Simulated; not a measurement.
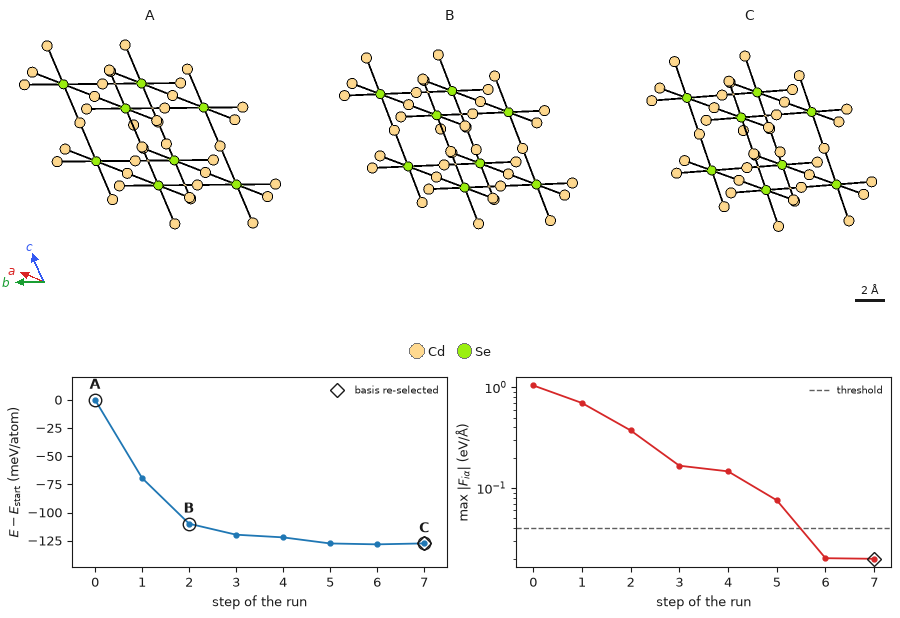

Frames of a relaxation of solid Cd$_{5}$Se (a generated structure, set up in R-3m) (coarse preliminary run), marked on the history of the run. A ball-and-stick model of the cell of the calculation, seen from a free direction.

The calculation used an electronic-structure code, DFT PBE, scalar-relativistic, plane waves, PAW. Settings: plane-wave cutoff 420 eV; k-point mesh 3 × 3 × 3; occupations gaussian; smearing width 0.1 eV; no spin polarisation; cell and atoms relaxed; force threshold 0.04 eV/Å; at most 70 steps.

**Describe the path.**

Over 6 accepted moves (7 points after the start) the energy falls by 127 meV per atom. Largest force component: 1 eV/Å at the start, 0.02 eV/Å at the end. The pressure goes from −2.34 to 0.07 GPa. The SCF was repeated once at an unchanged geometry on a basis and grid sized afresh for the cell, which shifted the energy by 0.8 meV per atom at most. The largest moves relative to the cell, 0.35 Å, are those of Cd atoms. Se stays in place. Cell: a = b = c 6.037 → 5.561 Å (−7.9 %), α 65.2° → 72.0°, β 65.2° → 72.0°, γ 65.2° → 72.0°. Volume −12.8 %. Among the contacts that change: Cd–Cd 2.676 → 3.022 Å, Cd–Se 3.019 → 2.781 Å. Among the angles between lasting bonds that change: Cd–Se–Cd 65.2° → 72.0°, Cd–Se–Cd 114.8° → 108.0°. The space group stays R-3m (No. 166). Energy changes below include the shifts from bases selected anew. From step 0 to 2: Cd atoms move most (0.25 Å), volume −15.1 %, energy −110 meV per atom. From step 2 to 7: Cd atoms move most (0.11 Å), volume +2.7 %, energy −17.5 meV per atom.

| step | E − E(0), meV/atom | largest force component, eV/Å | pressure, GPa | volume, Å³/atom | note |
| --- | --- | --- | --- | --- | --- |
| 0 | 0.00 | 1.0442 | -2.34 | 28.865 |  |
| 1 | -69.36 | 0.6993 | -0.91 | 26.051 |  |
| 2 | -109.88 | 0.3735 | 0.44 | 24.504 |  |
| 3 | -119.65 | 0.1668 | 2.21 | 23.993 |  |
| 4 | -122.03 | 0.1466 | -1.03 | 25.771 |  |
| 5 | -127.42 | 0.0757 | 0.57 | 24.861 |  |
| 6 | -128.22 | 0.0202 | 0.09 | 25.177 |  |
| 7 | -127.37 | 0.0199 | 0.07 | 25.177 | same geometry, new basis |

Timing: the PBE cell relaxation behind this (6 atoms in its input) took 44 s on one thread of Intel Xeon at 2.7 GHz, with a peak memory of 0.49 GiB. Command: `dft run input.yaml --threads 1 --pin off --max-ram 2560MiB --backend cpu --events-out ev --progress --plain --runs-dir out`. The host was shared, and the program was a development build.
